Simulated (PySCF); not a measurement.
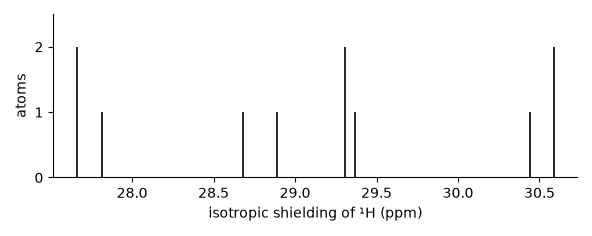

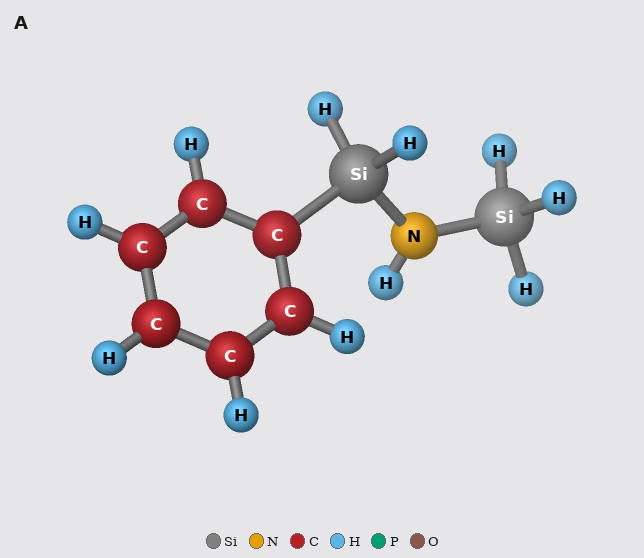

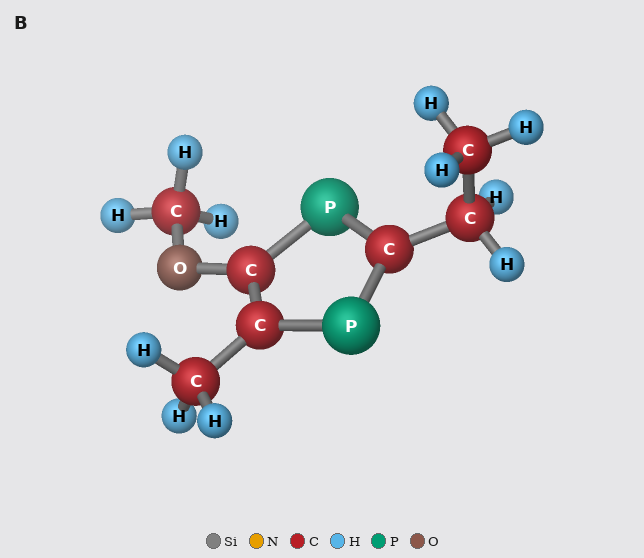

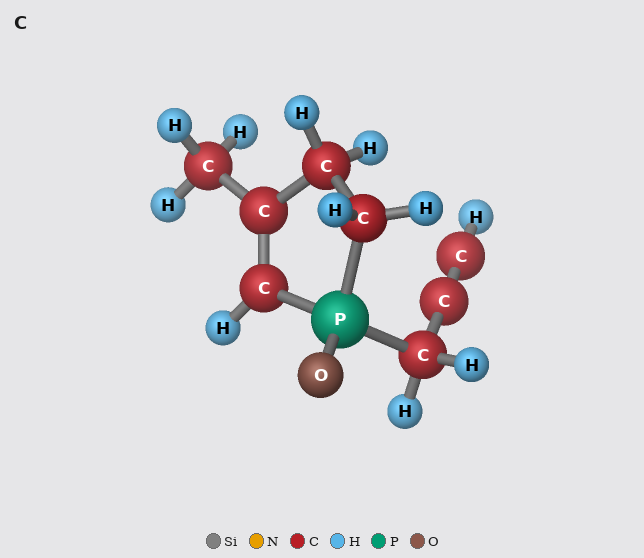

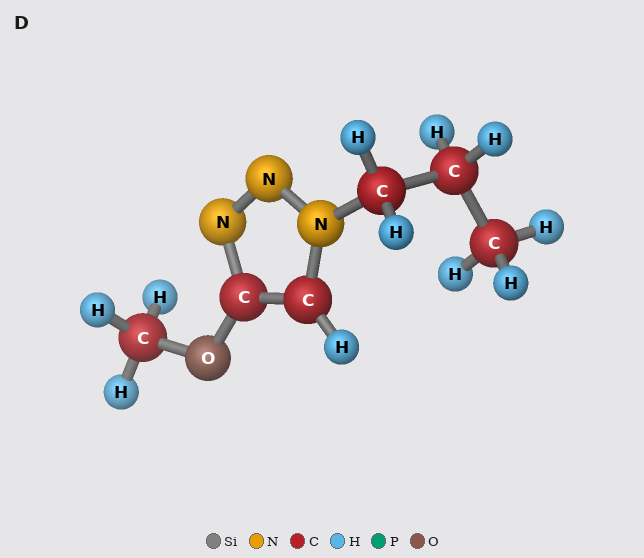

The sticks are computed shieldings of one of the molecules, for one fixed geometry (GFN2-xTB) with near-equal lines merged to their mean. Low shielding means a high chemical shift. Method: GIAO PBE0/pcSseg-1 NMR shielding, non-relativistic, gas phase (PySCF 2.14.0).

Question: Which molecule gives this pattern?

Answer: B, `CCc1pc(OC)c(C)[p-]1`. Its 11 H atoms give lines at 27.66 (2 atoms), 27.82, 28.68, 28.89, 29.31 (2 atoms), 29.37, 30.44, 30.59 (2 atoms) ppm.

The geometry is semi-empirical. Around P, Si such bond lengths and angles can be off by a tenth of an ångström or more and by several degrees, and values that hang on the shape move with them.

Cost: 4 timed runs behind this (PBE0/pcSseg-1 NMR shielding; inputs of 20 to 21 atoms) needed 43 to 51 s of wall time each, on one thread of Arm Neoverse V2. The hosts were shared, so the times are rough.
